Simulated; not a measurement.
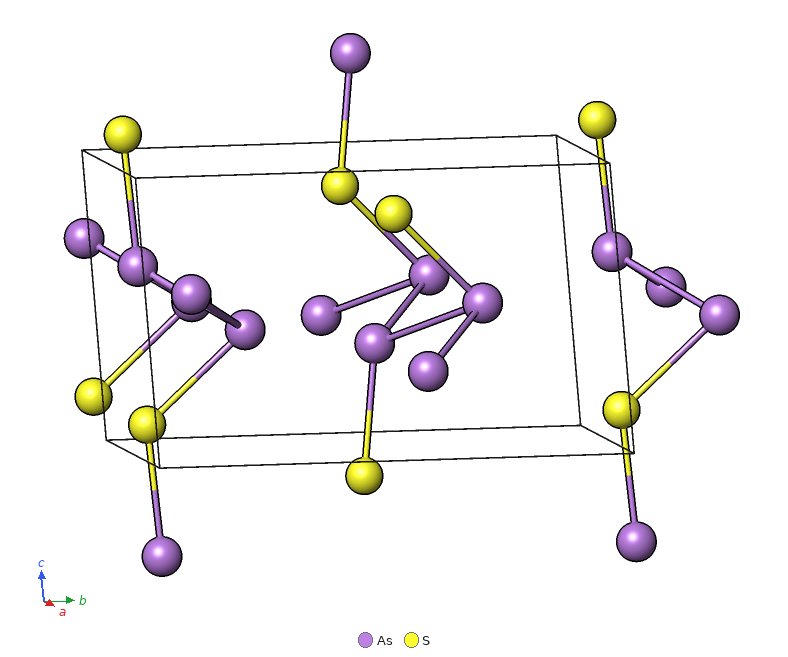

We look at a ball-and-stick model of the crystal slightly off an axis. One conventional unit cell is outlined, and atoms on its boundary appear in each equivalent place. Bonded neighbours in the next cells are drawn too. Cell: a = 3.87 Å, b = 8.35 Å, c = 5.10 Å, α = 90.00°, β = 110.18°, γ = 90.00°.

Origin of the cell: a structure type filled with these elements by a generator (whether the compound takes this form wasn't checked). Earlier steps of the study may have refined or changed the cell and positions. It was run through an electronic-structure code as a DFT input.

### State composition, symmetry and coordination.

It has the composition As2S. Space group P2_1 (No. 4), lattice primitive monoclinic. Counting shared atoms by their share gives 4 As, 2 S, or 6 atoms. Each As atom has two As and one S in a trigonal pyramidal arrangement (about 2.6 Å to As, 2.3 Å to S) around it. S is coordinated by two As in a bent arrangement at about 2.3 Å. The bonds build As2S layers parallel to (010).

Run with an electronic-structure code, DFT PBE, scalar-relativistic, plane waves, PAW and these settings: a cutoff energy of 420 eV, k-points about 0.17 Å⁻¹ apart, Gaussian smearing of 0.01 eV, no spin polarisation.

### How large a gap does the method give, if there is one?

A semiconductor at this level, with a gap of 0.04 eV, indirect.

### How charged are the atoms, by the Bader scheme?

As +0.30 e; S -0.59 e.

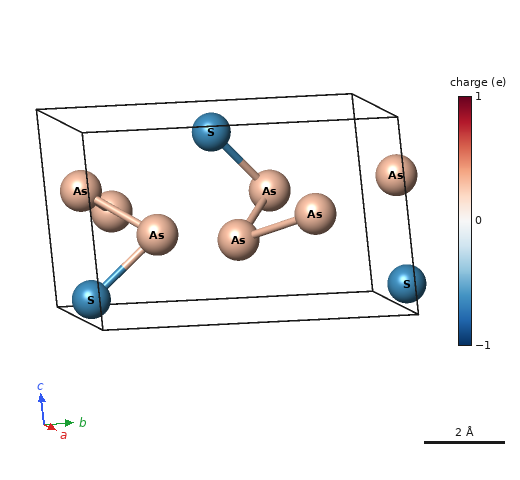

The atoms coloured by those charges. The run's cell of 6 atoms is drawn, so axes and origin can differ from the first picture.

### Do the forces and the stress vanish for this geometry?

Yes. The largest force is 0.01 eV/Å. The pressure is 0.0 GPa, close to zero.

Run time: the PBE single point behind this (6 atoms in its input) took 2.4 min on one thread of AMD EPYC 9R45 (Zen 5), with a peak memory of 1.7 GiB. Launch command: `dft run input.yaml --threads 1 --pin off --max-ram 2560MiB --backend cpu --events-out ev --progress --plain --runs-dir out`. The host was shared, and the program was a development build.
